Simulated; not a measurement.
# TaBr2: what a guessed cell relaxes into

The task: take a trial cell of TaBr2 to zero force and stress.

Program: an electronic-structure code. Level of theory: DFT PBE, scalar-relativistic, plane waves, PAW. These are calculated values, not measurements.

2 further runs of the same task are left out: 1 that didn't finish, 1 set aside as unsound or not needed.

### 1 The system as given

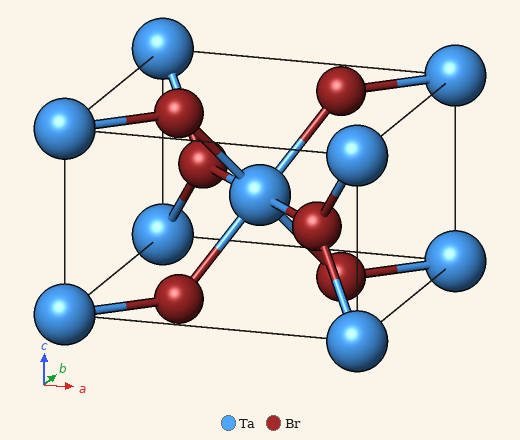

The starting structure, seen slightly off an axis (tantalum blue, bromine red). Atoms on the faces are drawn again on the opposite ones.

Structure file:

```
CELL_PARAMETERS angstrom
6.56739 0.00000 0.00000
0.00000 6.56739 0.00000
0.00000 0.00000 4.10809
ATOMIC_POSITIONS crystal
Ta 0.00000 0.00000 0.00000
Ta 0.50000 0.50000 0.50000
Br 0.29240 0.29240 0.00000
Br 0.20760 0.79240 0.50000
Br 0.70760 0.70760 0.00000
Br 0.79240 0.20760 0.50000
```

The cell is invented: species swapped into a database cell of NbO2 (P4_2/mnm, No. 136), with Ta on the Nb sites and Br on the O sites. Lengths come from tabulated atomic sizes and are only a guess.

### 2 Probe: one point on a coarse mesh

input.yaml

```yaml
crystal:
  lattice:
    - [6.56738816, 0.0, 0.0]
    - [0.0, 6.56738816, 0.0]
    - [0.0, 0.0, 4.10809016]
  atoms:
    - { symbol: Ta, position: [0.0, 0.0, 0.0] }
    - { symbol: Ta, position: [0.5, 0.5, 0.5] }
    - { symbol: Br, position: [0.2924, 0.2924, 0.0] }
    - { symbol: Br, position: [0.2076, 0.7924, 0.5] }
    - { symbol: Br, position: [0.7076, 0.7076, 0.0] }
    - { symbol: Br, position: [0.7924, 0.2076, 0.5] }
basis:
  ecutwfc: 420
kpoints:
  mp_grid: { grid: [4, 4, 4] }
hamiltonian:
  xc: pbe
scf:
  occupations: { method: gaussian, width: 0.1 }
  lower_state_search: "off"
output:
  forces: true
  stress: true
  eigenvalues: true
```

The run is started by

```bash
dft run input.yaml --threads 1 --pin off --max-ram 2560MiB --backend cpu --events-out ev --progress --plain --runs-dir out
```

Output, cut to the lines that bear on the results:

```text
Warning: RAYON_NUM_THREADS=1 ignored (pool sized by the plan → 1); use --threads N
[...]
Pseudopotentials: kind: paw
Pseudopotential: Ta, paw, valence charge 13, recommended cutoff 420 eV (normal), Ta.paw
Pseudopotential: Br, paw, valence charge 7, recommended cutoff 420 eV (normal), Br.paw
Functional definition: PBE
[...]
Crystal: 6 atoms, lattice volume = 177.184 Å³
Basis set: ecut = 420 eV, 3433 PW (Γ), exchange–correlation on 90×90×60 points (8 copies of the dense FFT grid, shifted against one another)
Bands: 33, of which v1, the nominal top of the filled ones, is band 27 counted from 1 (26 counted from 0)
Symmetry: 16 space group operations
Space group: P42/mnm (ITA 136), of the structure as read, at distance tolerance 5.6e-5 Å
[...]
SCF converged after 7 iterations
Free energy (F): -30996.119959 eV
[...]
E sigma→0 (E₀):  -30996.100942 eV
Entropy (-TS):   -0.038034 eV (-6.339 meV/atom)
Fermi energy:    7.537088 eV
[...]
--- Forces (eV/Å), atoms counted from 1 ---
  atom   1  Ta     0.00000000    -0.00000000     0.00000000
  atom   2  Ta     0.00000000     0.00000000     0.00000000
  atom   3  Br     0.13210607     0.13210607     0.00000000
  atom   4  Br    -0.13210607     0.13210607     0.00000000
  atom   5  Br    -0.13210607    -0.13210607     0.00000000
  atom   6  Br     0.13210607    -0.13210607     0.00000000
[...]
--- Stress (GPa, compression-positive) ---
       -6.390525       0.000000       0.000000
        0.000000      -6.390525       0.000000
        0.000000       0.000000     -11.867455
  P = ⅓ Tr σ = -8.2162 GPa (-82.162 kbar)
--- Band table (eV; the first three rows and the last of 18) ---
[...]
```

Wall time 6.3 s (1 thread of Arm Neoverse V2, shared host); peak memory 0.4 GiB.

From the probe: pressure -8.2 GPa, largest force 0.19 eV/Å, gap on this mesh none (metal). A guess like this is first relaxed loosely on the coarse mesh.

### 3 Spin check on a coarse mesh

input.yaml: that of step 2 with these lines changed.

```diff
@@ -6,4 +6,4 @@
   atoms:
-    - { symbol: Ta, position: [0.0, 0.0, 0.0] }
-    - { symbol: Ta, position: [0.5, 0.5, 0.5] }
+    - { symbol: Ta, position: [0.0, 0.0, 0.0], spin: 1.0 }
+    - { symbol: Ta, position: [0.5, 0.5, 0.5], spin: 1.0 }
     - { symbol: Br, position: [0.2924, 0.2924, 0.0] }
@@ -25 +25,4 @@
   eigenvalues: true
+  populations: true
+magnetization:
+  spin_polarized: true
```

The run is started by

```bash
dft run input.yaml --threads 1 --pin off --max-ram 2560MiB --backend cpu --events-out ev --progress --plain --runs-dir out
```

Output, cut to the lines that bear on the results:

```text
[...]
SCF converged after 17 iterations
Magnetization: 5.6824 μB (29.8412 up, 24.1588 down)
Absolute magnetization: 5.8566 μB (∫|ρ↑−ρ↓|, with the PAW one-centre terms)
Spin contamination: 0.0291 ħ² per cell (⟨S²⟩ above its minimum at these occupations)
[...]
        0.000000       0.000000      -3.963071
  P = ⅓ Tr σ = -3.6698 GPa (-36.698 kbar)
--- Band table (eV; the first three rows and the last of 36) ---
[...]
--- Löwdin populations: 6 sites ---
  site symbol       q [e]    m [muB]
     0     Ta     12.5778     2.7698
     1     Ta     12.5778     2.7698
     2     Br      7.1416    -0.0018
     3     Br      7.1416    -0.0018
     4     Br      7.1416    -0.0018
     5     Br      7.1416    -0.0018
  spilling = 0.005148 (of n_electrons = 54.000000)
```

It took 26 s on 1 thread of Arm Neoverse V2, shared host; peak memory 0.48 GiB.

Per atom:

```tsv
atom	moment in the atom's sphere (μB)	Löwdin electrons
Ta1	1.71	12.58
Ta2	1.71	12.58
Br3	0.02	7.14
Br4	0.02	7.14
Br5	0.02	7.14
Br6	0.02	7.14
```

The Löwdin counts miss 0.28 of the 54 electrons, which the atomic orbitals do not span, so they are no charges.

The same cell is solved with trial moments on Ta. The largest site moment that stays is 1.71 μB and the cell's total 5.68 μB. The workflow keeps spin only above 0.25 μB on a site, so spin is kept from here on.

### 4 Rough relaxation on the coarse mesh

input.yaml: that of step 3 with these lines changed.

```diff
@@ -28 +28,6 @@
   spin_polarized: true
+relax:
+  adjacent_minimum: "off"
+  f_tol: 0.04
+  max_steps: 70
+  cell: { stress_tol: 0.4 }
```

The run is started by

```bash
dft run input.yaml --threads 1 --pin off --max-ram 2560MiB --backend cpu --events-out ev --progress --plain --runs-dir out
```

Output:

```text
Warning: RAYON_NUM_THREADS=1 ignored (pool sized by the plan → 1); use --threads N
Engine: dft, aarch64-unknown-linux-gnu
[... 4 set-up lines as earlier in the session ...]
  parameter kappa = 0.804
  parameter beta = 0.06672455060314922
  exchange = pbe_x(kappa = kappa, mu = beta*pi^2/3)
  correlation = pbe_c(beta = beta)
Crystal: 6 atoms, lattice volume = 177.184 Å³
Basis set: ecut = 420 eV, 3433 PW (Γ), exchange–correlation on 90×90×60 points (8 copies of the dense FFT grid, shifted against one another)
Bands: 34, of which v1, the nominal top of the filled ones, is band 27 counted from 1 (26 counted from 0)
[... 2 set-up lines as earlier in the session ...]
Magnetic group: BNS 136.495 (UNI 1155), of the structure as read, at distance tolerance 5.6e-5 Å
k-points: 18 of 64
Non-local potential: Ta, projectors of the file, l = 0: 3, l = 1: 2, l = 2: 2, l = 3: 1
Non-local potential: Br, projectors of the file, l = 0: 2, l = 1: 2, l = 2: 2
PAW form: soft (Blöchl's): semilocal exchange-correlation on the pseudo side does not see the compensation charge
PAW one-centre angular grid: Ta, 590 points (default); XC on 64 Gauss nodes
PAW one-centre angular grid: Br, 110 points (default); XC on 64 Gauss nodes
Initial density: superposition of atomic densities (chi_scale 0.1, normalization cell, long waves kept (reshape's long-wave potential 0.00 eV rms))
Starting moments: Σ|m| = 2 μB on 2 of 6 sites
Initial wavefunctions: pseudopotential atomic-orbital guess
Functional: x = pbe(κ = 0.804, μ = 0.2195149727645171), c = pbe(β = 0.06672455060314922)
SCF iter   1: F=—  HF=-31000.146745 eV  |F-HF|=—  |Δ(HF+E_count)|=         —  Δρ=3.95e-2 (↑3.39e-2 ↓3.95e-2)  dr2=1.95e1  dr2_m=2.51e-1  M=1.877 μB ∫|m|=1.937 μB  β_m=0.30  ethr=3.10e-3  ⟨swp⟩=7.0  Hψ=5640  notcnv=0
preconditioner: auto → Kerker (q_TF=auto, 2.238 Å⁻¹)  [metal: Δε(μ)=0.022 eV  Ē_g=6.624 eV  σ=0.100 eV  W_gap=0.12  n_scr=38 (ndim 8)  ℏωp=17.2 eV  f_vac=0.031  D(μ)=10.87/eV (n_scr^D=104)]
spin=Collinear: Kerker preconditioning applied to the charge; magnetization (m = ρ↑ − ρ↓) channel mixes plain (no charge-response kernel on spin).
SCF iter   2: F=—  HF=-30997.301768 eV  |F-HF|=—  |Δ(HF+E_count)|=    2.84e0  Δρ=2.20e-2 (↑1.71e-2 ↓2.20e-2)  dr2=4.75e0  dr2_m=1.40e-1  M=1.833 μB ∫|m|=1.873 μB  β_m=0.30  ethr=3.10e-3  ⟨swp⟩=3.1  Hψ=2476  notcnv=0  defer=33
SCF iter   3: F=—  HF=-30996.255964 eV  |F-HF|=—  |Δ(HF+E_count)|=    1.05e0  Δρ=8.77e-3 (↑8.77e-3 ↓8.46e-3)  dr2=3.68e-1  dr2_m=7.94e-2  M=1.967 μB ∫|m|=1.996 μB  β_m=0.30  ethr=3.10e-3  ⟨swp⟩=3.2  Hψ=2485  notcnv=0  defer=33
SCF iter   4: F=—  HF=-30996.198954 eV  |F-HF|=—  |Δ(HF+E_count)|=   5.70e-2  Δρ=7.30e-3 (↑7.30e-3 ↓5.02e-3)  dr2=1.49e-1  dr2_m=4.31e-2  M=2.111 μB ∫|m|=2.137 μB  β_m=1.00  ethr=6.81e-4  ⟨swp⟩=3.3  Hψ=2353  notcnv=0  defer=30
SCF iter   5: F=—  HF=-30996.232405 eV  |F-HF|=—  |Δ(HF+E_count)|=   3.35e-2  Δρ=4.34e-3 (↑3.07e-3 ↓4.34e-3)  dr2=2.45e-2  dr2_m=1.71e-2  M=2.568 μB ∫|m|=2.605 μB  β_m=1.00  ethr=2.76e-4  ⟨swp⟩=2.0  Hψ=2146  notcnv=0  defer=30
SCF iter   6: F=—  HF=-30996.273959 eV  |F-HF|=—  |Δ(HF+E_count)|=   4.16e-2  Δρ=4.63e-3 (↑4.63e-3 ↓3.39e-3)  dr2=1.91e-2  dr2_m=2.20e-2  M=3.078 μB ∫|m|=3.128 μB  β_m=1.00  ethr=4.54e-5  ⟨swp⟩=2.3  Hψ=2079  notcnv=0  defer=29
SCF iter   7: F=—  HF=-30996.325782 eV  |F-HF|=—  |Δ(HF+E_count)|=   5.18e-2  Δρ=4.33e-3 (↑3.93e-3 ↓4.33e-3)  dr2=5.55e-3  dr2_m=2.68e-2  M=3.666 μB ∫|m|=3.729 μB  β_m=1.00  ethr=3.53e-5  ⟨swp⟩=2.2  Hψ=2413  notcnv=0  defer=28
SCF iter   8: F=—  HF=-30996.400186 eV  |F-HF|=—  |Δ(HF+E_count)|=   7.44e-2  Δρ=6.46e-3 (↑6.46e-3 ↓5.11e-3)  dr2=1.19e-2  dr2_m=5.21e-2  M=4.464 μB ∫|m|=4.542 μB  β_m=1.00  ethr=1.03e-5  ⟨swp⟩=2.1  Hψ=2387  notcnv=0  defer=28
SCF iter   9: F=—  HF=-30996.502898 eV  |F-HF|=—  |Δ(HF+E_count)|=   1.03e-1  Δρ=5.63e-3 (↑5.63e-3 ↓3.08e-3)  dr2=3.55e-2  dr2_m=2.40e-2  M=4.937 μB ∫|m|=5.050 μB  β_m=1.00  ethr=1.03e-5  ⟨swp⟩=2.2  Hψ=2367  notcnv=0  defer=28
SCF iter  10: F=—  HF=-30996.546456 eV  |F-HF|=—  |Δ(HF+E_count)|=   4.36e-2  Δρ=4.86e-3 (↑4.86e-3 ↓1.90e-3)  dr2=4.80e-2  dr2_m=1.04e-2  M=5.198 μB ∫|m|=5.338 μB  β_m=1.00  ethr=1.03e-5  ⟨swp⟩=2.0  Hψ=2286  notcnv=0  defer=27
SCF iter  11: F=—  HF=-30996.565521 eV  |F-HF|=—  |Δ(HF+E_count)|=   1.91e-2  Δρ=3.85e-3 (↑3.85e-3 ↓1.74e-3)  dr2=3.56e-2  dr2_m=5.81e-3  M=5.394 μB ∫|m|=5.548 μB  β_m=0.30  ethr=1.03e-5  ⟨swp⟩=2.0  Hψ=2137  notcnv=0  defer=30
Mixer restart at iter 11: flushing history
spin-set hold released at iteration 11 (site moments contracting): the magnetisation degrees of freedom join the quasi-Newton model from the next iteration; the mixer history was flushed
SCF iter  12: F=—  HF=-30996.568049 eV  |F-HF|=—  |Δ(HF+E_count)|=   2.53e-3  Δρ=2.94e-3 (↑2.94e-3 ↓1.50e-3)  dr2=1.80e-2  dr2_m=4.41e-3  M=5.450 μB ∫|m|=5.605 μB  β_m=0.65  ethr=1.03e-5  ⟨swp⟩=2.1  Hψ=1922  notcnv=0  defer=30
SCF iter  13: F=—  HF=-30996.580013 eV  |F-HF|=—  |Δ(HF+E_count)|=   1.20e-2  Δρ=8.14e-4 (↑8.14e-4 ↓8.13e-4)  dr2=1.12e-3  dr2_m=7.83e-4  M=5.614 μB ∫|m|=5.782 μB  β_m=0.82  ethr=1.03e-5  ⟨swp⟩=2.1  Hψ=2234  notcnv=0  defer=30
SCF iter  14: F=—  HF=-30996.582583 eV  |F-HF|=—  |Δ(HF+E_count)|=   2.57e-3  Δρ=2.12e-4 (↑2.02e-4 ↓2.12e-4)  dr2=1.77e-4  dr2_m=3.32e-5  M=5.671 μB ∫|m|=5.849 μB  β_m=0.91  ethr=2.07e-6  ⟨swp⟩=2.0  Hψ=2180  notcnv=0  defer=34
SCF iter  15: F=—  HF=-30996.582731 eV  |F-HF|=—  |Δ(HF+E_count)|=   1.48e-4  Δρ=3.54e-5 (↑3.45e-5 ↓3.54e-5)  dr2=1.04e-5  dr2_m=2.54e-7  M=5.683 μB ∫|m|=5.865 μB  β_m=0.96  ethr=3.27e-7  ⟨swp⟩=2.1  Hψ=2122  notcnv=0  defer=34
SCF iter  16: F=—  HF=-30996.582745 eV  |F-HF|=—  |Δ(HF+E_count)|=   1.44e-5  Δρ=1.11e-5 (↑1.11e-5 ↓1.01e-5)  dr2=8.03e-7  dr2_m=5.75e-8  M=5.683 μB ∫|m|=5.865 μB  β_m=0.98  ethr=1.92e-8  ⟨swp⟩=2.0  Hψ=1768  notcnv=0  defer=37
iter 17 did not close the SCF: its close was put off until two iterations running show no level that it waits for move by more than its bar (scf_convergence_deferred on its scf_iter line)
SCF iter  17: F=-30996.582747 eV  HF=-30996.582746 eV  |F-HF|=8.05e-8  |Δ(HF+E_count)|=   1.21e-6  Δρ=2.52e-6 (↑2.49e-6 ↓2.52e-6)  dr2=6.21e-8  dr2_m=1.58e-9  M=5.682 μB ∫|m|=5.864 μB  β_m=0.99  ethr=1.85e-10  ⟨swp⟩=7.8  Hψ=5991  notcnv=0
iter 18 did not close the SCF: its close was put off until two iterations running show no level that it waits for move by more than its bar (scf_convergence_deferred on its scf_iter line)
SCF iter  18: F=-30996.582747 eV  HF=-30996.582747 eV  |F-HF|=1.09e-8  |Δ(HF+E_count)|=   8.33e-8  Δρ=9.38e-7 (↑9.38e-7 ↓7.87e-7)  dr2=7.88e-9  dr2_m=2.76e-10  M=5.682 μB ∫|m|=5.864 μB  β_m=0.99  ethr=1.15e-10  ⟨swp⟩=2.0  Hψ=3985  notcnv=0
SCF iter  19: F=-30996.582747 eV  HF=-30996.582747 eV  |F-HF|=9.20e-10  |Δ(HF+E_count)|=   1.20e-8  Δρ=2.38e-7 (↑2.38e-7 ↓2.37e-7)  dr2=9.28e-10  dr2_m=9.32e-12  M=5.682 μB ∫|m|=5.864 μB  ethr=1.46e-11  ⟨swp⟩=1.5  Hψ=3220  notcnv=0
SCF 1 converged in 19 iterations: F = -30996.582747 eV  dr2 = 9.28e-10
relax step   1: F+E_penalty+E_count = -30996.58274658 eV  Δ(F+E_penalty+E_count) = +0.000e0 eV  max|allowed force component| = 4.019e-1 eV/Å  Δτ_max = 0.0000 Å  P = -3.670 GPa  Ω = 177.184 Å³  (19 SCF iters, dr2 threshold 1.00e-7 eV, accepted)
[... 17 lines left out ...]
relax step   2: F+E_penalty+E_count = -30996.88719861 eV  Δ(F+E_penalty+E_count) = -3.045e-1 eV  max|allowed force component| = 2.810e-1 eV/Å  Δτ_max = 0.1310 Å  P = +0.565 GPa  Ω = 158.513 Å³  energy of the carried Pulay correction = +2.344e-3 eV  (8 SCF iters, dr2 threshold 6.00e-7 eV, accepted)
[... 15 lines left out ...]
relax step   3: F+E_penalty+E_count = -30996.91850237 eV  Δ(F+E_penalty+E_count) = -3.130e-2 eV  max|allowed force component| = 7.207e-2 eV/Å  Δτ_max = 0.0563 Å  P = -0.206 GPa  Ω = 159.826 Å³  energy of the carried Pulay correction = +2.171e-3 eV  (7 SCF iters, dr2 threshold 6.00e-7 eV, accepted)
[... 12 lines left out ...]
relax step   4: F+E_penalty+E_count = -30996.92127484 eV  Δ(F+E_penalty+E_count) = -2.772e-3 eV  max|allowed force component| = 5.320e-3 eV/Å  Δτ_max = 0.0078 Å  P = -0.022 GPa  Ω = 159.346 Å³  energy of the carried Pulay correction = +2.234e-3 eV  (6 SCF iters, dr2 threshold 6.00e-7 eV, accepted)
[... 10 lines left out ...]
relax step   5: F+E_penalty+E_count = -30996.91933135 eV  Δ(F+E_penalty+E_count) = +1.943e-3 eV  max|allowed force component| = 5.282e-3 eV/Å  Δτ_max = 0.0000 Å  P = -0.028 GPa  Ω = 159.346 Å³  stress off target by 1.35e-1 GPa  SCF on the basis re-selected at this cell (its energy is not comparable with the rows above)  (4 SCF iters)
basis re-selected at this cell: Δ(F+E_penalty+E_count) = +1.943e-3 eV, ΔP = -0.006 GPa vs the last step (what re-selecting the basis moved, of the pressure what is left beyond the Pulay correction that the steps carried, after the strain that the cell walked since its last selection, with what the two solves' SCF thresholds leave and, on support functions, any second-order correction that the steps lacked; it is no measure of the basis error at this ecutwfc). The dense FFT grid was sized anew with the basis: this SCF ran on 45×45×27 points, the steps before it on 45×45×30, so part of this shift can come from that change (see relax.cell in the input reference). This SCF's stress stands 1.35e-1 GPa from its target on what of the cell is left free (relax.cell.stress_tol is 4.00e-1 GPa) and its largest allowed force component is 5.28e-3 eV/Å (relax.f_tol is 4.00e-2 eV/Å): within both
SCF converged after 4 iterations
Magnetization: 4.7221 μB (29.3610 up, 24.6390 down)
Absolute magnetization: 4.8368 μB (∫|ρ↑−ρ↓|, with the PAW one-centre terms)
Spin contamination: 0.0241 ħ² per cell (⟨S²⟩ above its minimum at these occupations)
Per-site moments (μB) at R_I (Å): [(1.393751146161873, 1.104778849684139), (1.3937511461618728, 1.1047788496841395), (0.03132682328316507, 1.104778849684139), (0.03132682328316518, 1.1047788496841395), (0.03132682328316511, 1.1047788496841393), (0.03132682328316535, 1.1047788496841395)]
Free energy (F): -30996.919331 eV
Harris-Foulkes:  -30996.919331 eV  (|F-HF|=3.37e-9)
Internal energy: -30996.902738 eV  (E = F + TS)
E sigma→0 (E₀):  -30996.911034 eV
Entropy (-TS):   -0.016594 eV (-2.766 meV/atom)
Fermi energy:    9.082920 eV
--- Per-component energies (eV) ---
  E_band       = -493.447465
  E_kinetic    = 1271.915380
  E_local      = -3045.422399  (includes V_loc(G=0)·N_el)
  E_nonlocal   = 309.841703
  E_hartree    = 1031.990254
  E_xc         = -1493.372538
  E_vxc        = -820.770189  (∫ρ·V_xc dr)
  E_paw        = -25780.678399  (= ΣΔE_a)
  E_vpaw       = -272.993714  (= ΣTr[D̂ρ^β])
  E_aug_tail   = 0.000282  (compensation charges beyond the density's cutoff)
  E_ewald      = -3291.177020
  E_smearing   = -0.016594  (= −TS)
  E_closure    = 0.000000  (closes the sum)
  Σ components = -30996.919331   (vs F -30996.919331, Δ=0.00e0)
--- Forces (eV/Å), atoms counted from 1 ---
  atom   1  Ta     0.00000000     0.00000000     0.00000000
  atom   2  Ta     0.00000000    -0.00000000     0.00000000
  atom   3  Br     0.00528156     0.00528156     0.00000000
  atom   4  Br    -0.00528156     0.00528156     0.00000000
  atom   5  Br    -0.00528156    -0.00528156     0.00000000
  atom   6  Br     0.00528156    -0.00528156     0.00000000
  max |Σ_I F_I| component: 5.20e-18 eV/Å
--- Stress (GPa, compression-positive) ---
        0.025282       0.000000       0.000000
        0.000000       0.025282       0.000000
        0.000000       0.000000      -0.134855
  P = ⅓ Tr σ = -0.0281 GPa (-0.281 kbar)
--- Band table (eV; the first three rows and the last of 36) ---
  k-point 0 ↑: bands = ["-60.0551", "-60.0551", "-26.8481", "-26.8481", "-26.7448", "-26.7427", "-26.6956", "-26.6956", "-8.9845", "-8.2516", "-8.1304", "-8.1304", "0.3094", "1.8735", "2.2812", "2.9425", "2.9425", "3.0597", "3.0597", "3.4810", "4.6975", "4.9887", "4.9887", "5.3574", "7.1042", "7.5842", "7.9686", "7.9837", "7.9837", "9.0169", "9.4616", "9.9916", "11.6049", "11.6049"]
[... 3 lines left out ...]
--- Relaxed structure (4 steps of the walk, 4 accepted, 1 SCFs on fresh bases) ---
  F+E_penalty+E_count = -30996.91933135 eV   max|allowed force component| = 5.282e-3 eV/Å   (the final SCF, on the basis selected at the relaxed cell)
  cell:  # Å, volume = 159.3457 Å³
    - [6.285998039241598, 3.603114317277227e-33, 0.0]
    - [2.70233573795792e-33, 6.285998039241598, 0.0]
    - [0.0, 0.0, 4.032662303968032]
  atoms:
    - { symbol: Ta, position: [2.2011838822808027e-20, 7.263906811526466e-19, 0.0] }
    - { symbol: Ta, position: [0.5, 0.5, 0.5] }
    - { symbol: Br, position: [0.3012743508894964, 0.3012743508894964, 0.0] }
    - { symbol: Br, position: [0.19872564911050364, 0.8012743508894966, 0.5] }
    - { symbol: Br, position: [0.6987256491105036, 0.6987256491105036, 0.0] }
    - { symbol: Br, position: [0.8012743508894966, 0.19872564911050364, 0.5] }
--- Löwdin populations: 6 sites ---
  site symbol       q [e]    m [muB]
     0     Ta     12.7395     2.2733
     1     Ta     12.7395     2.2733
     2     Br      7.0467     0.0071
     3     Br      7.0467     0.0071
     4     Br      7.0467     0.0071
     5     Br      7.0467     0.0071
  spilling = 0.006188 (of n_electrons = 54.000000)
```

Wall time 85 s (1 thread of Arm Neoverse V2, shared host); peak memory 0.51 GiB.

The steps of the relaxation:

```
step  energy from step 1 (eV/cell)  largest force component (eV/Å)  pressure (GPa)  volume (Å³)
   1                        0.0000                          0.4019           -3.67       177.18
   2                       -0.3045                          0.2810            0.57       158.51
   3                       -0.3358                          0.0721           -0.21       159.83
   4                       -0.3385                          0.0053           -0.02       159.35
   5                       -0.3366                          0.0053           -0.03       159.35
```

Step 1 is the start. Step 5 repeats the geometry before it on a plane-wave basis chosen anew for that cell, so its energy need not be comparable with the rows above.

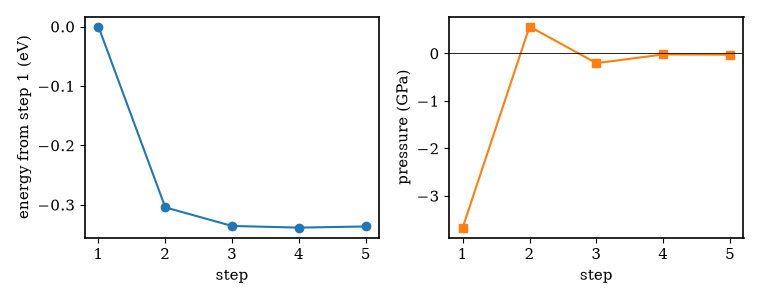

Energy and pressure along the relaxation.

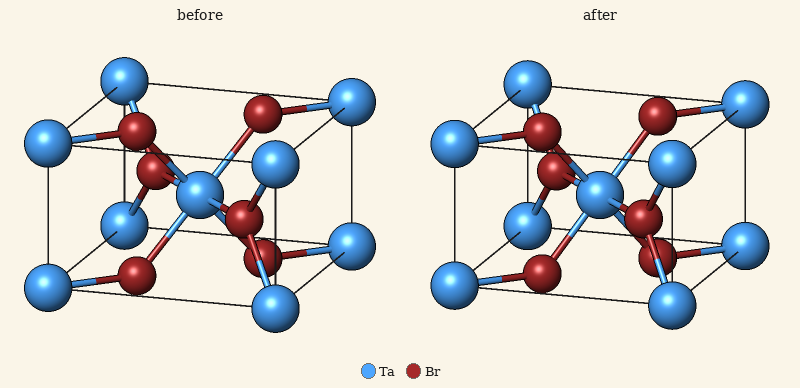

The structure before (left) and after (right) the relaxation, drawn at the same scale.

|  | before | after | change |
| --- | --- | --- | --- |
| a (Å) | 6.567 | 6.286 | -4.3 % |
| b (Å) | 6.567 | 6.286 | -4.3 % |
| c (Å) | 4.108 | 4.033 | -1.8 % |
| volume (Å³/atom) | 29.53 | 26.56 | -10.1 % |
| shortest distance (Å) | 2.716 | 2.678 | -1.4 % |
| space group (0.01 Å) | P4_2/mnm | P4_2/mnm | same |

The run keeps the 16 symmetry operations of the start, so it could not have lowered the symmetry.

By site:

```tsv
atom	moment in the atom's sphere (μB)	Löwdin electrons
Ta1	1.39	12.74
Ta2	1.39	12.74
Br3	0.03	7.05
Br4	0.03	7.05
Br5	0.03	7.05
Br6	0.03	7.05
```

The Löwdin counts miss 0.33 of the 54 electrons, which the atomic orbitals do not span, so they are no charges.

(Part 1 of 3 ends here.)
